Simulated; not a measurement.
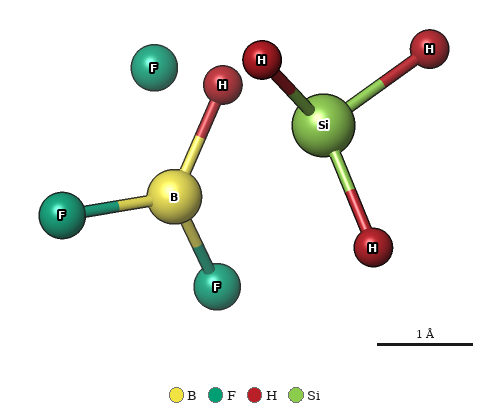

Fig. 1: The structure as given in the input (ball-and-stick view, seen at a tilt). Bond lengths as drawn: B–F 1.33 Å, B–H 1.28 Å and H–Si 1.46 Å.

**Geometry relaxation, with input and output: BSiH₄F₃**

BSiH₄F₃, computed with UKS B3LYP-D4/def2-SVP.

The input holds or restrains some coordinates. It belongs to a series of runs on one base structure; here: pulled along the bonds that form and break, towards end B.

The input:
```yaml
crystal:
  periodic: [false, false, false]
  atoms:
    - { symbol: B, position_ang: [-0.4269, 0.4806, -0.9126] }
    - { symbol: F, position_ang: [1.0455, 1.1841, -1.3245] }
    - { symbol: F, position_ang: [-0.7242, -0.3283, -1.9215] }
    - { symbol: F, position_ang: [-1.2457, 1.5014, -0.6813] }
    - { symbol: H, position_ang: [0.7441, 0.4753, -0.3881] }
    - { symbol: Si, position_ang: [0.1333, -0.6268, 0.9991] }
    - { symbol: H, position_ang: [0.0193, 0.2673, 2.1484] }
    - { symbol: H, position_ang: [-0.951, -1.6045, 1.0241] }
    - { symbol: H, position_ang: [1.4056, -1.3491, 1.0563] }
magnetization:
  spin_polarized: true
basis:
  gaussian: { orbitals: def2-SVP }
hamiltonian:
  xc: b3lyp
  dispersion: d4
relax:
  f_tol: 0.15
  max_steps: 25
  restrain:
    - { distance: [0, 5], at: 1.95, k: 30.0 }
    - { distance: [4, 1], at: 0.88, k: 30.0 }
    - { distance: [0, 1], at: 2.71, k: 30.0 }
    - { distance: [4, 5], at: 2.72, k: 30.0 }
```

Launch command:
```bash
dft run input.yaml --threads 2 --pin off --max-ram 3072MiB --backend cpu --events-out ev --progress --plain --runs-dir out
```

What the program printed:
```
The last accepted step is kept in [file] (removed where the run ends without a failure and the disk answers)
Engine: dft, aarch64-unknown-linux-gnu
Functional definition: B3LYP
  parameter a0 = 0.2
  parameter ax = 0.72
  parameter ac = 0.81
  exchange = (1 - a0 - ax)*slater_x + ax*b88_x + a0*exact_x
  correlation = (1 - ac)*vwn_rpa_c + ac*lyp_c
975 factors; integrals over basis functions are off by at most 4.0e-4 eV
mean field evaluation 1: about -16759.8109 eV, gradient 3.0e1 eV
mean field evaluation 2: about -16755.5283 eV, gradient 4.9e1 eV
mean field evaluation 4: about -16762.5593 eV, gradient 2.1e0 eV
mean field evaluation 8: about -16762.6115 eV, gradient 5.2e-2 eV
mean field -16762.61156211 eV, -616.0146128012 hartree, gradient 2.5e-5 eV, S^2 0.000000; 0 other end points of the search recorded, 0 dependent functions left out
the calculation of the forces begins
reference -16762.61178810 eV, -616.0146211063 hartree; 25, 25 occupied and 69, 69 virtual orbitals, 975 factors
relax step   1: F+E_penalty+E_count = -16762.84654344 eV  Δ(F+E_penalty+E_count) = +0.000e0 eV  max|allowed force component| = 1.771e0 eV/Å  E_restraint = 29.83888434 eV  max|allowed force component, restraints' pulls added| = 2.511e1 eV/Å  Δτ_max = 0.0000 Å  (28 SCF iters, accepted)
  distance B 0 - Si 5 = 2.2792 Å
  distance H 4 - F 1 = 1.2125 Å
  distance B 0 - F 1 = 1.6830 Å
  distance H 4 - Si 5 = 1.8740 Å
these checks for a lower state are left out or cut short: starts, cluster_reference, orbital_swaps, neighbouring_geometries, increment
975 factors; integrals over basis functions are off by at most 4.9e-4 eV
mean field evaluation 16: about -16761.1940 eV, gradient 1.3e1 eV
mean field -16762.45831747 eV, -616.0089811648 hartree, gradient 1.6e-5 eV, S^2 0.000000; 0 other end points of the search recorded, 0 dependent functions left out
[... from here on the field's lines of each further geometry are left out, up to the last ...]
relax step   2: F+E_penalty+E_count = -16762.69248449 eV  Δ(F+E_penalty+E_count) = +1.541e-1 eV  max|allowed force component| = 2.302e0 eV/Å  E_restraint = 14.89673331 eV  max|allowed force component, restraints' pulls added| = 1.831e1 eV/Å  Δτ_max = 0.1948 Å  (36 SCF iters, accepted)
relax step   3: F+E_penalty+E_count = -16763.00796732 eV  Δ(F+E_penalty+E_count) = -3.155e-1 eV  max|allowed force component| = 1.844e0 eV/Å  E_restraint = 5.30953633 eV  max|allowed force component, restraints' pulls added| = 1.048e1 eV/Å  Δτ_max = 0.1950 Å  (33 SCF iters, accepted)
relax step   4: F+E_penalty+E_count = -16763.13460580 eV  Δ(F+E_penalty+E_count) = -1.266e-1 eV  max|allowed force component| = 2.005e0 eV/Å  E_restraint = 0.75011091 eV  max|allowed force component, restraints' pulls added| = 5.002e0 eV/Å  Δτ_max = 0.1946 Å  (31 SCF iters, accepted)
relax step   5: F+E_penalty+E_count = -16763.53948405 eV  Δ(F+E_penalty+E_count) = -4.049e-1 eV  max|allowed force component| = 1.599e0 eV/Å  E_restraint = 0.02976488 eV  max|allowed force component, restraints' pulls added| = 1.417e0 eV/Å  Δτ_max = 0.1954 Å  (30 SCF iters, accepted)
relax step   6: F+E_penalty+E_count = -16763.71909933 eV  Δ(F+E_penalty+E_count) = -1.796e-1 eV  max|allowed force component| = 1.066e0 eV/Å  E_restraint = 0.03963830 eV  max|allowed force component, restraints' pulls added| = 4.315e-1 eV/Å  Δτ_max = 0.2000 Å  (29 SCF iters, accepted)
relax step   7: F+E_penalty+E_count = -16763.80283529 eV  Δ(F+E_penalty+E_count) = -8.374e-2 eV  max|allowed force component| = 9.779e-1 eV/Å  E_restraint = 0.10267562 eV  max|allowed force component, restraints' pulls added| = 2.500e0 eV/Å  Δτ_max = 0.1906 Å  (29 SCF iters, accepted)
relax step   8: F+E_penalty+E_count = -16763.87469497 eV  Δ(F+E_penalty+E_count) = -7.186e-2 eV  max|allowed force component| = 9.792e-1 eV/Å  E_restraint = 0.05704761 eV  max|allowed force component, restraints' pulls added| = 1.024e0 eV/Å  Δτ_max = 0.1959 Å  (29 SCF iters, accepted)
relax step   9: F+E_penalty+E_count = -16763.88667751 eV  Δ(F+E_penalty+E_count) = -1.198e-2 eV  max|allowed force component| = 9.448e-1 eV/Å  E_restraint = 0.04988461 eV  max|allowed force component, restraints' pulls added| = 9.647e-1 eV/Å  Δτ_max = 0.0264 Å  (31 SCF iters, accepted)
relax step  10: F+E_penalty+E_count = -16763.95724417 eV  Δ(F+E_penalty+E_count) = -7.057e-2 eV  max|allowed force component| = 1.293e0 eV/Å  E_restraint = 0.10423579 eV  max|allowed force component, restraints' pulls added| = 3.264e0 eV/Å  Δτ_max = 0.1988 Å  (31 SCF iters, accepted)
relax step  11: F+E_penalty+E_count = -16763.98156681 eV  Δ(F+E_penalty+E_count) = -2.432e-2 eV  max|allowed force component| = 8.360e-1 eV/Å  E_restraint = 0.02989646 eV  max|allowed force component, restraints' pulls added| = 4.339e-1 eV/Å  Δτ_max = 0.1403 Å  (29 SCF iters, accepted)
relax step  12: F+E_penalty+E_count = -16763.99353681 eV  Δ(F+E_penalty+E_count) = -1.197e-2 eV  max|allowed force component| = 1.015e0 eV/Å  E_restraint = 0.02699241 eV  max|allowed force component, restraints' pulls added| = 2.551e-1 eV/Å  Δτ_max = 0.0871 Å  (28 SCF iters, accepted)
the calculation of the forces begins
reference -16763.76670593 eV, -616.0570635537 hartree; 25, 25 occupied and 69, 69 virtual orbitals, 975 factors
relax step  13: F+E_penalty+E_count = -16764.00428613 eV  Δ(F+E_penalty+E_count) = -1.075e-2 eV  max|allowed force component| = 8.879e-1 eV/Å  E_restraint = 0.02868815 eV  max|allowed force component, restraints' pulls added| = 6.317e-2 eV/Å  Δτ_max = 0.1169 Å  (29 SCF iters, accepted)
```

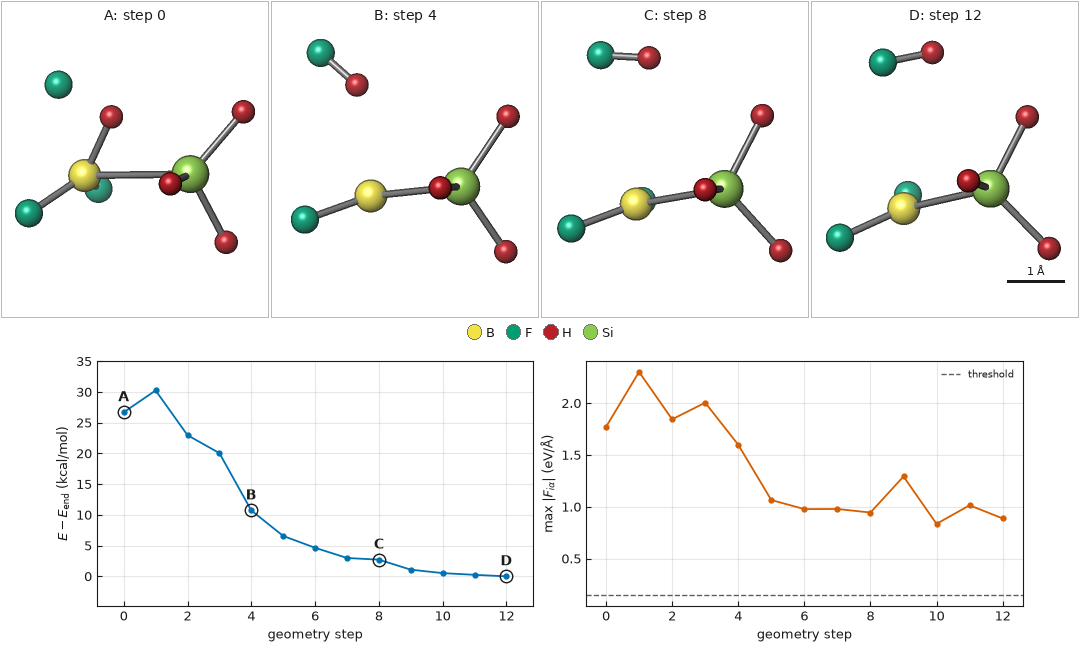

Fig. 2: Frames of the restrained relaxation (ball-and-stick view, seen at a tilt) above the curves, on which the letters mark them (the first geometry is step 0 here and step 1 in the log).

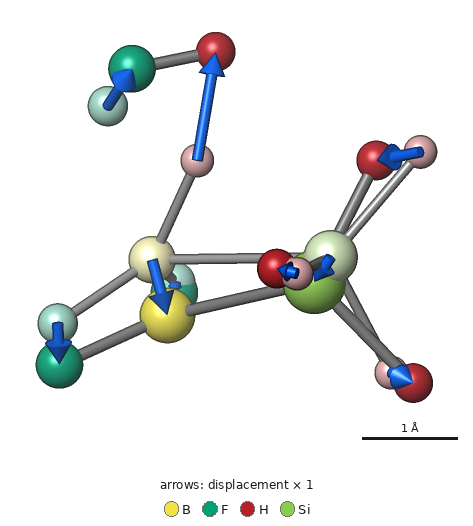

Fig. 3: Start (faint) and end (solid) with the displacements as blue arrows, at true length (ball-and-stick view, seen at a tilt). The two geometries are laid on each other by the best rigid fit. H5 moves most after the best rigid fit: 1.17 Å. Largest moves by element: H 1.17 Å, F 0.75 Å, B 0.61 Å, Si 0.33 Å. Distances before and after: B1–H5 1.283 → 2.867 Å, B1–Si6 2.279 → 1.978 Å, F2–H5 1.212 → 0.913 Å, Si6–H9 1.464 → 1.501 Å. New bonds form: F2–H5 (1.21 → 0.91 Å). Bonds break: B1–H5 (1.28 → 2.87 Å). Among the angles that change: B1–Si6–H8 99.0° → 111.8°, F4–B1–Si6 112.3° → 123.0°, B1–Si6–H9 119.1° → 108.5°. Over 12 geometry steps the energy falls by 26.7 kcal/mol. The largest force component goes from 1.8 to 0.89 eV/Å. (Atoms are counted from 1 in the order of the input.)

```
  distance B 0 - Si 5 = 1.9780 Å
  distance H 4 - F 1 = 0.9134 Å
  distance B 0 - F 1 = 2.7076 Å
  distance H 4 - Si 5 = 2.7227 Å
975 factors; integrals over basis functions are off by at most 7.1e-4 eV
mean field -16763.76647705 eV, -616.0570551426 hartree, gradient 9.9e-6 eV, S^2 0.000000; 1 other end points of the search recorded, 0 dependent functions left out
the calculation of the forces begins
reference -16763.76670593 eV, -616.0570635537 hartree; 25, 25 occupied and 69, 69 virtual orbitals, 975 factors
Total energy: -16764.00451501 eV, -616.0658028762 hartree
Atom 0 at    -0.992530     0.212544    -0.716472 Å, force    -0.342764     0.424655    -0.690346 eV/Å
Atom 1 at     1.475447     1.322322    -0.808902 Å, force    -0.490594     0.867277    -0.162074 eV/Å
Atom 2 at    -0.885246    -0.371302    -1.901575 Å, force     0.018110    -0.019800    -0.000213 eV/Å
Atom 3 at    -1.738929     1.303683    -0.667654 Å, force     0.012952    -0.047249     0.022042 eV/Å
Atom 4 at     1.858512     0.509672    -0.643971 Å, force     0.483022    -0.887866     0.133026 eV/Å
Atom 5 at    -0.123590    -0.569825     0.878897 Å, force     0.341368    -0.330899     0.714766 eV/Å
Atom 6 at     0.065623     0.423828     1.971873 Å, force    -0.009971    -0.005540    -0.010648 eV/Å
Atom 7 at    -0.885614    -1.739598     1.407913 Å, force    -0.017469    -0.006174     0.005423 eV/Å
Atom 8 at     1.226326    -1.091322     0.479790 Å, force     0.005347     0.005596    -0.011977 eV/Å
Dipole moment:     0.224809    -0.286133     0.172898 e Å
```

Trajectory as extended XYZ (Å, eV, eV/Å), 13 frames, from step=1 to step=13:
```
9
Properties=species:S:1:pos:R:3:forces:R:3 step=1 energy=-16762.84654
B    -0.4269    0.4806   -0.9126   -0.5860   1.0923  -1.7706
F     1.0455    1.1841   -1.3245   -0.4816  -0.1782   0.0683
F    -0.7242   -0.3283   -1.9215   -0.1227  -0.5969   0.1907
F    -1.2457    1.5014   -0.6813   -0.3005  -0.1131   0.5558
H     0.7441    0.4753   -0.3881    1.4620  -0.6033   1.4117
Si    0.1333   -0.6268    0.9991    0.1147   0.3995  -0.3982
H     0.0193    0.2673    2.1484   -0.0388   0.4048   0.3011
H    -0.9510   -1.6045    1.0241   -0.4880  -0.2438  -0.2323
H     1.4056   -1.3491    1.0563    0.4408  -0.1612  -0.1266
9
Properties=species:S:1:pos:R:3:forces:R:3 step=2 energy=-16762.69248
B    -0.5267    0.3884   -0.8178   -1.4163   0.2437  -0.8923
F     1.1742    1.2335   -1.3421   -0.6091  -1.1480   1.4855
F    -0.7327   -0.3359   -1.9179   -0.0547  -0.1795   0.5509
F    -1.2555    1.4971   -0.6753   -0.0046  -0.4954   0.3429
H     0.8169    0.5891   -0.5284    2.3019   0.9961  -0.5982
Si    0.0727   -0.6763    1.0486    1.3337   1.4392  -1.2725
H     0.0171    0.2719    2.1543   -0.1469   0.3159   0.4353
H    -0.9696   -1.6193    1.0235   -1.3403  -1.1902   0.0942
H     1.4035   -1.3486    1.0551   -0.0637   0.0183  -0.1459
9
Properties=species:S:1:pos:R:3:forces:R:3 step=3 energy=-16763.00797
B    -0.6563    0.2837   -0.7165   -1.0265   0.5847  -1.2489
F     1.2882    1.2702   -1.3468   -0.2301  -0.6255   0.8673
F    -0.7330   -0.3356   -1.9101   -0.1320  -0.0097   1.2027
F    -1.2542    1.4900   -0.6729    0.1381  -1.1039   0.4201
H     0.9047    0.6989   -0.6563    1.8183   0.8770  -0.5963
Si    0.0266   -0.6976    1.0642    1.8444   1.6757  -1.2135
H     0.0144    0.2739    2.1586   -0.2190   0.1869   0.4045
H    -0.9883   -1.6370    1.0268   -1.7216  -1.7673   0.4003
H     1.3978   -1.3465    1.0530   -0.4716   0.1821  -0.2361
9
Properties=species:S:1:pos:R:3:forces:R:3 step=4 energy=-16763.13461
B    -0.7677    0.1970   -0.6324    0.0874   1.4210  -2.0046
F     1.4043    1.3269   -1.3804    1.2992   1.6001  -1.7942
F    -0.7355   -0.3390   -1.8698   -0.2371  -0.3146   1.2690
F    -1.2494    1.4558   -0.6559   -0.0655  -1.0691   0.6630
H     1.0182    0.8071   -0.7716   -0.4317  -1.3807   1.8148
Si   -0.0249   -0.7021    1.0561    1.6935   1.0131  -0.4561
H     0.0061    0.2737    2.1649   -0.2940   0.0141   0.2225
H    -1.0261   -1.6824    1.0466   -1.3130  -1.5735   0.6382
H     1.3751   -1.3368    1.0425   -0.7388   0.2895  -0.3526
9
Properties=species:S:1:pos:R:3:forces:R:3 step=5 energy=-16763.53948
B    -0.7069    0.2165   -0.6267   -1.3865   0.6938  -1.5992
F     1.5640    1.4203   -1.4435    0.3917   0.7123  -0.8319
F    -0.8150   -0.3976   -1.8019    0.3577  -0.2393   0.3633
F    -1.3337    1.3899   -0.6071    0.2976  -0.1439   0.4249
H     1.1807    0.8797   -0.8233    0.0430  -0.6746   0.9261
Si   -0.0763   -0.6902    1.0186    1.0653  -0.1539   0.6852
H    -0.0478    0.2596    2.1655   -0.1934  -0.0551   0.0218
H    -1.0664   -1.7713    1.1534   -0.2656  -0.2569   0.2177
H     1.3016   -1.3068    0.9648   -0.3098   0.1176  -0.2079
9
Properties=species:S:1:pos:R:3:forces:R:3 step=6 energy=-16763.71910
B    -0.7618    0.2092   -0.6489   -0.7305   0.5809  -1.0659
F     1.5257    1.4460   -1.4185   -0.0220   0.4206  -0.4880
F    -0.8483   -0.4378   -1.8033    0.1552  -0.0380   0.1936
F    -1.3643    1.3893   -0.6081    0.1174  -0.1397   0.1236
H     1.3624    0.8468   -0.7467    0.2502  -0.4645   0.5632
Si   -0.0812   -0.6717    0.9973    0.4748  -0.2955   0.6095
H    -0.0590    0.2706    2.1481   -0.0647  -0.0116   0.0338
H    -1.0572   -1.7709    1.2021   -0.0858  -0.1334   0.1597
H     1.2837   -1.2816    0.8778   -0.0945   0.0813  -0.1296
9
Properties=species:S:1:pos:R:3:forces:R:3 step=7 energy=-16763.80283
B    -0.8158    0.2092   -0.6610   -0.3637   0.5479  -0.8705
F     1.4828    1.4486   -1.3850   -0.0878  -0.9203   0.9779
F    -0.8631   -0.4471   -1.8108    0.0140   0.0542   0.0916
F    -1.4091    1.3902   -0.6122   -0.0121  -0.1184  -0.0281
H     1.5393    0.7967   -0.6963    0.2206   0.8273  -0.9086
Si   -0.0981   -0.6532    0.9722    0.1417  -0.4816   0.7896
H    -0.0686    0.2746    2.1353    0.0039   0.0312   0.0054
H    -1.0370   -1.7831    1.2550    0.0667  -0.0068   0.0598
H     1.2694   -1.2359    0.8026    0.0167   0.0665  -0.1171
9
Properties=species:S:1:pos:R:3:forces:R:3 step=8 energy=-16763.87469
B    -0.8804    0.2141   -0.6781   -0.7802   0.5603  -0.9632
F     1.5337    1.3756   -1.2484   -0.4308   0.6883  -0.6398
F    -0.9452   -0.4477   -1.8257    0.1365   0.0780   0.0900
F    -1.5298    1.3695   -0.6258    0.1676  -0.1393  -0.0219
H     1.7121    0.7370   -0.6259    0.4599  -0.8138   0.7107
Si   -0.1187   -0.6226    0.9324    0.2269  -0.6259   0.9792
H    -0.0644    0.3124    2.0917    0.0343   0.0211  -0.0326
H    -0.9741   -1.8058    1.3110    0.1785   0.1730  -0.0823
H     1.2668   -1.1326    0.6686    0.0072   0.0583  -0.0402
9
Properties=species:S:1:pos:R:3:forces:R:3 step=9 energy=-16763.88668
B    -0.8904    0.2169   -0.6790   -0.7411   0.5353  -0.9413
F     1.5339    1.3573   -1.2341   -0.4598   0.7252  -0.6639
F    -0.9479   -0.4416   -1.8285    0.1252   0.0704   0.0807
F    -1.5431    1.3698   -0.6257    0.1515  -0.1169  -0.0226
H     1.7304    0.7207   -0.6159    0.4811  -0.8491   0.7348
Si   -0.1208   -0.6178    0.9296    0.2310  -0.5941   0.9448
H    -0.0686    0.3185    2.0880    0.0373   0.0141  -0.0290
H    -0.9611   -1.8091    1.3104    0.1630   0.1563  -0.0711
H     1.2675   -1.1148    0.6551    0.0119   0.0588  -0.0323
9
Properties=species:S:1:pos:R:3:forces:R:3 step=10 energy=-16763.95724
B    -0.9635    0.2151   -0.6911   -0.1431   0.6002  -0.9015
F     1.4779    1.3411   -1.0464    0.3705  -1.2926   0.7241
F    -0.9414   -0.4127   -1.8599   -0.0477  -0.0092   0.1121
F    -1.5746    1.3881   -0.6614   -0.0608  -0.1500   0.0344
H     1.8123    0.5412   -0.6397   -0.3791   1.1744  -0.6641
Si   -0.1288   -0.5939    0.9095    0.1767  -0.3474   0.8177
H    -0.0685    0.3514    2.0598    0.0264   0.0197  -0.0387
H    -0.8912   -1.8083    1.3349    0.0936  -0.0159  -0.0164
H     1.2777   -1.0220    0.5942   -0.0364   0.0207  -0.0676
9
Properties=species:S:1:pos:R:3:forces:R:3 step=11 energy=-16763.98157
B    -0.9822    0.2479   -0.7071   -0.4904   0.2137  -0.5844
F     1.5193    1.2494   -0.9579   -0.4538   0.8250  -0.3313
F    -0.9337   -0.3914   -1.8660    0.0561   0.0331  -0.0180
F    -1.6693    1.3731   -0.6741   -0.0122   0.1196  -0.0525
H     1.8490    0.4689   -0.6132    0.3845  -0.8360   0.3430
Si   -0.1677   -0.5563    0.9054    0.6677  -0.3880   0.6526
H    -0.0526    0.3709    2.0638   -0.0621   0.0407  -0.0198
H    -0.7973   -1.8349    1.3489   -0.0950   0.0451  -0.0425
H     1.2344   -0.9274    0.5001    0.0051  -0.0534   0.0528
9
Properties=species:S:1:pos:R:3:forces:R:3 step=12 energy=-16763.99354
B    -1.0030    0.2319   -0.7128   -0.3363   0.2847  -0.6197
F     1.4958    1.2562   -0.8743   -0.5490   1.0148  -0.3330
F    -0.9342   -0.3821   -1.8845    0.0073   0.0153  -0.0236
F    -1.7076    1.3476   -0.6665   -0.0249   0.0431  -0.0298
H     1.8839    0.4754   -0.6082    0.5054  -0.9840   0.3063
Si   -0.1448   -0.5600    0.8834    0.4762  -0.3438   0.7053
H    -0.0075    0.4042    2.0091   -0.0394   0.0156   0.0017
H    -0.8253   -1.7976    1.3694   -0.0366   0.0296  -0.0210
H     1.2427   -0.9757    0.4844   -0.0027  -0.0754   0.0136
9
Properties=species:S:1:pos:R:3:forces:R:3 step=13 energy=-16764.00429
B    -0.9925    0.2125   -0.7165   -0.3428   0.4247  -0.6903
F     1.4754    1.3223   -0.8089   -0.4906   0.8673  -0.1621
F    -0.8852   -0.3713   -1.9016    0.0181  -0.0198  -0.0002
F    -1.7389    1.3037   -0.6677    0.0130  -0.0472   0.0220
H     1.8585    0.5097   -0.6440    0.4830  -0.8879   0.1330
Si   -0.1236   -0.5698    0.8789    0.3414  -0.3309   0.7148
H     0.0656    0.4238    1.9719   -0.0100  -0.0055  -0.0106
H    -0.8856   -1.7396    1.4079   -0.0175  -0.0062   0.0054
H     1.2263   -1.0913    0.4798    0.0053   0.0056  -0.0120
```

Summary:

| quantity | value |
| --- | --- |
| outcome | converged under the restraints of the input |
| total energy | −16764.0045 eV |
| mean-field energy | −16763.7667 eV |
| largest force (length of the vector) at the end, held atoms and coordinates included | 1.019 eV/Å |
| hardware | 2 threads of Arm Neoverse V2, 24 GiB of memory available, shared host |
| wall time | 40 s (CPU time 77 s) |
| peak memory | 0.26 GiB |
